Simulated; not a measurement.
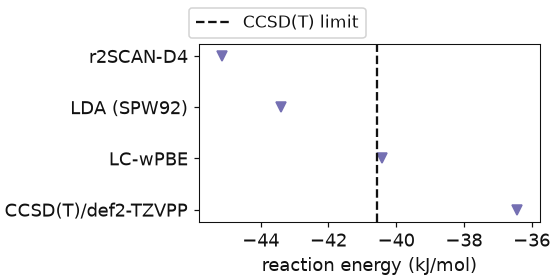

Electronic reaction energy of Ge₂NH₇ ([GeH3][NH][GeH3]) + SiH₃SCl (S[SiH2]Cl) → GeSiH₅SCl (Cl[SiH2][S][GeH3]) + GeNH₅ ([NH2][GeH3]) (SMILES in brackets) at several levels (functionals in def2-TZVPP unless a basis is named), isolated molecules at PBE0-D4 triple-zeta geometries, minima by their frequencies, no zero-point or thermal terms. The line is frozen-core CCSD(T) at the basis limit (MP2 extrapolated from triple and quadruple zeta, plus CCSD(T) less MP2 in a smaller set). No dispersion term is added to LC-wPBE. The distance of CCSD(T)/def2-TZVPP to the limit includes basis error. The limit lies 4.1 kJ/mol from CCSD(T)/def2-TZVPP, so the line itself is uncertain by a part of that.

Which level comes closest to the line (CCSD(T) limit), and which misses most?

Closest LC-wPBE (−40.4 kJ/mol), against −40.6 kJ/mol; farthest r2SCAN-D4 (−45.1 kJ/mol).

What do zero-point energy and temperature add?

Zero-point change 7.1 kJ/mol; at 298.15 K and 1 bar the CCSD(T) limit plus thermal terms gives an enthalpy of reaction of −33.0 and a free energy of −33.9 kJ/mol (harmonic PBE0-D4 modes, ideal gas).

Note: no scalar relativity up to krypton; outer-core shells are correlated without core-valence functions, which makes the correlated values less sure; one conformer of each flexible molecule.
